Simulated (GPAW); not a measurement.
# Band structure of RbH with and without spin–orbit coupling

A single layer of RbH with a hexagonal cell, flat, with a = 4.612 Å in the plane. Bands by LDA in GPAW; spin–orbit coupling was added to the finished states, not iterated to self-consistency. Each panel has its zero at its own valence-band top.

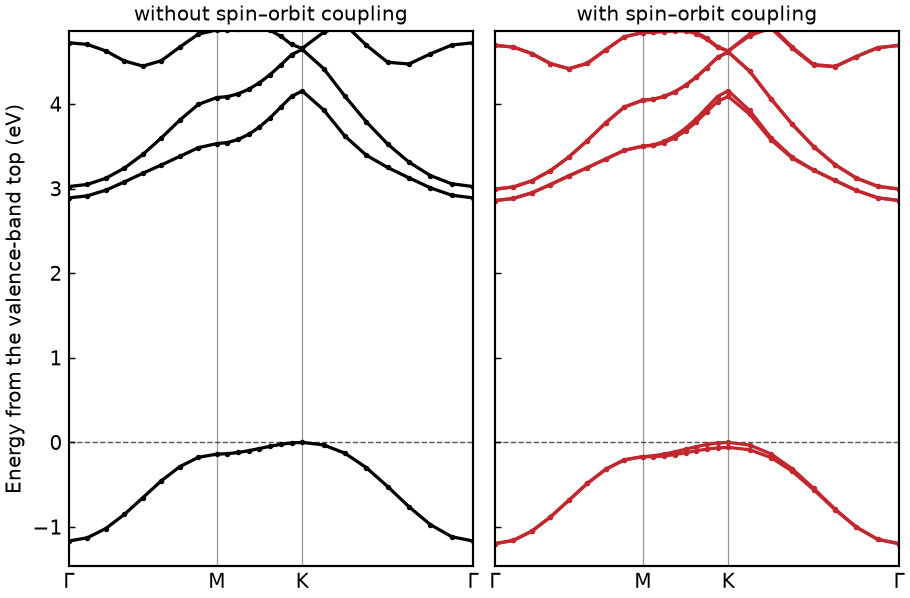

With spin–orbit coupling the gap on this path goes from 2.89 to 2.86 eV.

Unless a measurement is named, the values are calculated.

Measured cost of this study's runs, whether or not they are used above (GPAW, LDA, RbH, 2 atoms, cutoff 600 eV), all on 4 MPI ranks of Arm Neoverse V2, shared host:

| run | k-mesh | wall time |
| --- | --- | --- |
| SCF | 9×9×1 | 6.4 s |
| bands | – | 11 s |

Each time is that of one step. Some steps read the files of earlier runs, which need not all be listed here.
